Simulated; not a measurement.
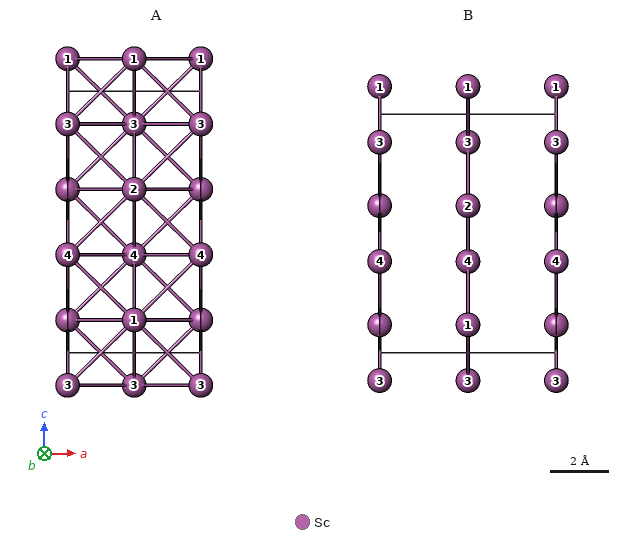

Two geometries of crystalline Sc (built on the iodine_64 type) (coarse preliminary run), drawn at one scale. One is the start of a relaxation, the other its converged end. The picture is a ball-and-stick view of the conventional cell (2 times the calculation's cell), seen along the b axis. Lengths and directions refer to the drawn axes.

Method: DFT PBE, scalar-relativistic, plane waves, PAW. (plane-wave cutoff 420 eV; k-point mesh 6 × 6 × 2; occupations gaussian; smearing width 0.1 eV; no spin polarisation; cell and atoms relaxed; force threshold 0.04 eV/Å; at most 70 steps)

> Which geometry has the lower energy?

Structure A is the relaxed one. Case: iodine type (Cmce, No. 64). The largest moves relative to the cell, 0.47 Å, are those of Sc1, Sc2, Sc3 and Sc4. Sc4 goes roughly along +b. The volume changes by −6.2 %, with a 6.176 → 4.654 Å (−24.6 %), b 4.082 → 4.636 Å (+13.6 %), c 8.326 → 9.130 Å (+9.7 %). Some distances before and after: Sc1–Sc3 2.301 → 3.253 Å, Sc1–Sc4 3.800 → 3.260 Å, Sc1–Sc3 (another image) 3.742 → 3.260 Å, Sc1–Sc1 3.702 → 3.285 Å. Among the angles between lasting bonds that change: Sc3–Sc1–Sc4 105.2° → 89.1°, Sc3–Sc1–Sc4 167.0° → 180.0°, Sc3–Sc1–Sc4 169.5° → 180.0°. The space group (tolerance 0.01 Å) goes from Cmce (No. 64) to Fmmm (No. 69). After 6 accepted moves (7 points after the start) the energy has fallen by 3.001 eV per cell of the calculation. The largest force component goes from 1.7 to 0.00041 eV/Å. Pressure: −1.38 GPa at the start and 0.01 GPa at the end. At 1 point the geometry stayed and the basis and grid were re-selected for the new cell (energy shift of 1.6 meV per cell of the calculation at most each time). The run took of the order of 23 core-seconds on a shared host.

Limits of the set-up: the k-point mesh is coarse for a cell with partly filled bands.
